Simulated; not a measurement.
**H2S2 (SMILES SS): wB97M-V/def2-TZVPP**

Aim: the electronic atomisation energy of H2S2 at wB97M-V/def2-TZVPP, from 3 runs. 

The results are computed with an electronic-structure code.

32 further runs of the same task are left out: 32 set aside as unsound or not needed.

## Step 1: The molecule

The species is H2S2 (4 atoms), meant as a singlet with charge 0. SMILES: `SS`. Geometry: relaxed at PBE0-D4/def2-TZVP.

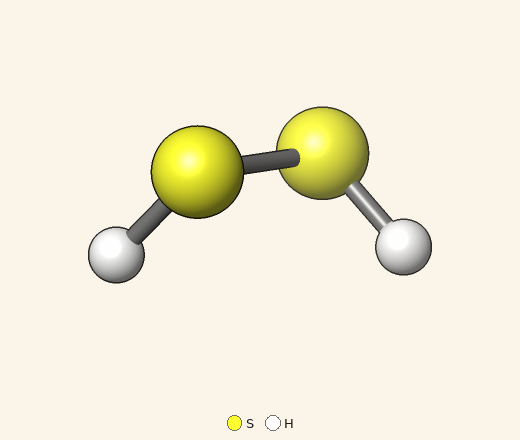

The structure, seen from a chosen angle (sulfur yellow, hydrogen white).

## Step 2: A single-point energy at wB97M-V/def2-TZVPP

The input, input.yaml:

```yaml
crystal:
  periodic: [false, false, false]
  atoms:
    - symbol: S
      position_ang: [0.784480, -0.789210, 0.166690]
    - symbol: S
      position_ang: [0.060220, 1.121560, 0.067360]
    - symbol: H
      position_ang: [-0.225420, -1.352590, 0.856880]
    - symbol: H
      position_ang: [-0.619290, 1.020250, -1.090950]
basis:
  gaussian: {orbitals: def2-TZVPP}
magnetization: {spin_polarized: false}
hamiltonian: {xc: {name: wB97M-V}}
accuracy: high
output: {orbitals: {seedname: orbitals}}
```

Run with:

```console
$ dft run input.yaml --threads 1 --pin off --max-ram 3480MiB --events-out events.jsonl --progress --plain --runs-dir runs
```

Standard output:

```text
Warning: RAYON_NUM_THREADS=1 ignored (pool sized by the plan → 1); use --threads N
Functional definition: wB97M-V
  name "wB97M-V"
  parameter omega = 0.3/bohr
  parameter cx = 0.15
  parameter cx01 = 1.007
  parameter cx10 = 0.259
  parameter css00 = 0.443
  parameter css04 = -1.437
  parameter css10 = -4.535
  parameter css20 = -3.390
  parameter css43 = 4.278
  parameter cos00 = 1.000
  parameter cos10 = 1.358
  parameter cos20 = 2.924
  parameter cos21 = -8.812
  parameter cos60 = -1.390
  parameter cos61 = 9.142
  parameter b = 6.0
  parameter c = 0.01
  gx(w, u) = 1 - cx + cx01*u + cx10*w
  gss(w, u) = css00 + css04*u^4 + css10*w + css20*w^2 + css43*w^4*u^3
  gos(w, u) = cos00 + cos10*w + (cos20 + cos21*u)*w^2 + (cos60 + cos61*u)*w^6
  exchange = spin_sum(e_x_unif_sr(omega)*gx(b97_w, b97_u_x)) + cx*exact_x_sr(omega) + exact_x_lr(omega)
  correlation = spin_sum(e_c_pw_mod_same_spin*gss(b97_w, b97_u_same))
      + integral(e_c_pw_mod_opposite_spin*gos(b97_w_opposite, b97_u_opposite)) + vv10(b, c)
1799 factors; integrals over basis functions are off by at most 3.8e-9 eV
273 factors; integrals over basis functions are off by at most 2.7e-9 eV
mean field evaluation 1: about -21702.3314 eV, gradient 1.1e1 eV
mean field evaluation 2: about -21702.6558 eV, gradient 5.4e0 eV
mean field evaluation 4: about -21702.6995 eV, gradient 7.6e-1 eV
mean field evaluation 8: about -21702.7667 eV, gradient 2.3e-2 eV
mean field evaluation 16: about -21702.7667 eV, gradient 5.3e-5 eV
mean field -21702.76670971 eV, -797.5619659183 hartree, gradient 8.7e-8 eV, S^2 0.000000; 0 other end points of the search recorded, 0 dependent functions left out
reference -21702.76671302 eV, -797.5619660400 hartree; 17, 17 occupied and 95, 95 virtual orbitals, 1799 factors
Total energy: -21702.76671302 eV, -797.5619660400 hartree
```

It took 36 s on 1 thread of Arm Neoverse V2, shared host; peak memory 0.46 GiB.

## Step 3: The H atom at the same level

The input, run.yaml:

```yaml
crystal:
  periodic: [false, false, false]
  atoms:
    - {symbol: H, position_ang: [0.000000, 0.000000, 0.000000]}
basis:
  gaussian:
    orbitals: def2-TZVPP
magnetization:
  spin_polarized: true
  initial_magnetization: 1
hamiltonian:
  xc: {name: wB97M-V}
accuracy: high
```

Run with:

```console
$ dft run run.yaml --threads 1 --pin off --max-ram 3480MiB --events-out events.jsonl --progress --plain --runs-dir runs
```

Standard output:

```text
Warning: RAYON_NUM_THREADS=1 ignored (pool sized by the plan → 1); use --threads N
[... 19 set-up lines as earlier in the session ...]
  gx(w, u) = 1 - cx + cx01*u + cx10*w
  gss(w, u) = css00 + css04*u^4 + css10*w + css20*w^2 + css43*w^4*u^3
  gos(w, u) = cos00 + cos10*w + (cos20 + cos21*u)*w^2 + (cos60 + cos61*u)*w^6
[... 2 set-up lines as earlier in the session ...]
      + integral(e_c_pw_mod_opposite_spin*gos(b97_w_opposite, b97_u_opposite)) + vv10(b, c)
92 factors; integrals over basis functions are off by at most 9.3e-10 eV
55 factors; integrals over basis functions are off by at most 4.4e-10 eV
mean field evaluation 1: about -13.4369 eV, gradient 9.3e-1 eV
mean field evaluation 2: about -13.4430 eV, gradient 1.1e-1 eV
mean field evaluation 4: about -13.4454 eV, gradient 2.3e-2 eV
mean field evaluation 8: about -13.4454 eV, gradient 3.3e-6 eV
mean field -13.44544428 eV, -0.4941109636 hartree, gradient 2.4e-8 eV, S^2 0.750000; 0 other end points of the search recorded, 0 dependent functions left out
reference -13.44544672 eV, -0.4941110533 hartree; 1, 0 occupied and 13, 14 virtual orbitals, 92 factors
Total energy: -13.44544672 eV, -0.4941110533 hartree
```

Wall time 0.64 s (1 thread of Arm Neoverse V2, shared host); peak memory 0.097 GiB.

## Step 4: The S atom at the same level

The input, run.yaml:

```yaml
crystal:
  periodic: [false, false, false]
  atoms:
    - {symbol: S, position_ang: [0.000000, 0.000000, 0.000000]}
basis:
  gaussian: {orbitals: def2-TZVPP}
magnetization: {spin_polarized: true, initial_magnetization: 2}
hamiltonian: {xc: {name: wB97M-V}}
accuracy: high
```

Run the same way, it converges to -398.09072 Eh (log not shown).

## Step 5: What came out

At wB97M-V/def2-TZVPP:

| quantity | value |
| --- | --- |
| molecule: total energy | -797.56197 Eh |
| molecule: HOMO energy | -9.70 eV |
| molecule: LUMO energy | 1.22 eV |
| molecule: HOMO–LUMO gap | 10.92 eV |
| H atom: total energy | -0.49411 Eh |
| H atom: ⟨S²⟩ | 0.750 |
| S atom: total energy | -398.09072 Eh |
| S atom: ⟨S²⟩ | 2.003 |
| electronic atomisation energy | 10.675 eV |

What this shows: Taking the molecule apart into free atoms costs 10.68 eV (246 kcal/mol), before zero-point energy and without spin-orbit coupling.
